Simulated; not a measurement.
# Band structure of 1T-ZrS₂ monolayer in an electric field

1T-ZrS₂ monolayer; a = 3.686 Å in the plane. An r²SCAN calculation by the program (a plane-wave cutoff of 500 eV and 18 × 18 × 1 k-points). The field stands at right angles to the layer. Each panel has its zero at its own valence-band top.

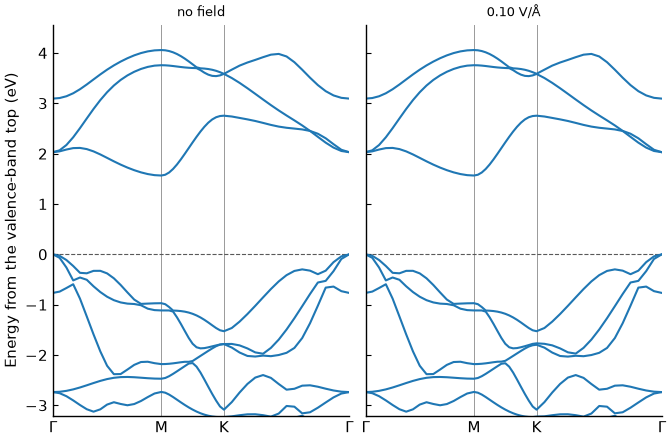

```
   field  gap on the path (eV)  smallest vertical gap (eV)  valence top  conduction bottom
no field                  1.56                        2.03            Γ                  M
0.10 V/Å                  1.56                        2.03            Γ                  M
```

The gap on this path changes by less than 0.01 eV.

What the underlying runs cost (r2SCAN-D4, ZrS2, 3 atoms, k-mesh 18×18×1, cutoff 500 eV), all on 4 threads of Arm Neoverse V2, shared host:

| run | wall time |
| --- | --- |
| SCF, bands and DOS | 20 s |
| SCF and bands (altered settings) | 12 s |
